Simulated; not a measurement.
# Bands of 1T-SnS₂ bilayer along high-symmetry lines in an electric field

1T-SnS₂ bilayer, a = 3.667 Å in the plane. Calculated with the PBE functional (a plane-wave cutoff of 420 eV and 18 × 18 × 1 k-points). The field stands at right angles to the layer. Each panel has its zero at its own valence-band top.

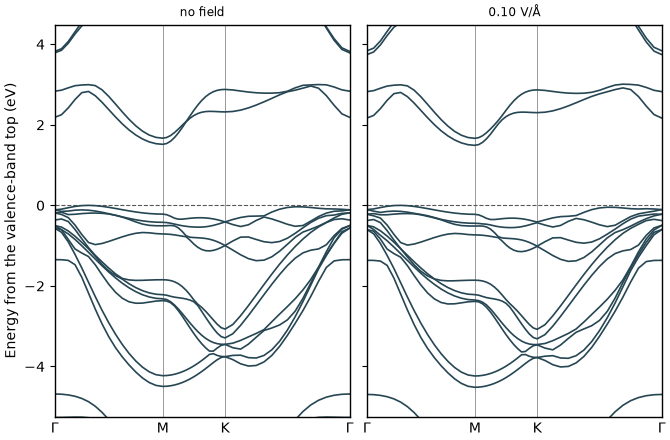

```
   field  gap on the path (eV)  smallest vertical gap (eV)                                     valence top  conduction bottom
no field                  1.52                        1.73  between Γ and M (about 31 % of the way from Γ)                  M
0.10 V/Å                  1.49                        1.71  between Γ and M (about 31 % of the way from Γ)                  M
```

The gap on this path is largest with no field, 1.52 eV, and smallest with 0.10 V/Å, 1.49 eV. PBE as a rule gives too small a gap, so the measured one is probably larger. Spin–orbit coupling is left out.

Run times and hardware (PBE-D3(BJ), SnS2, 6 atoms, k-mesh 18×18×1, cutoff 420 eV), all on 4 threads of Arm Neoverse V1, shared host:

| run | wall time |
| --- | --- |
| SCF, bands and DOS | 30 s |
| SCF and bands | 19 s |
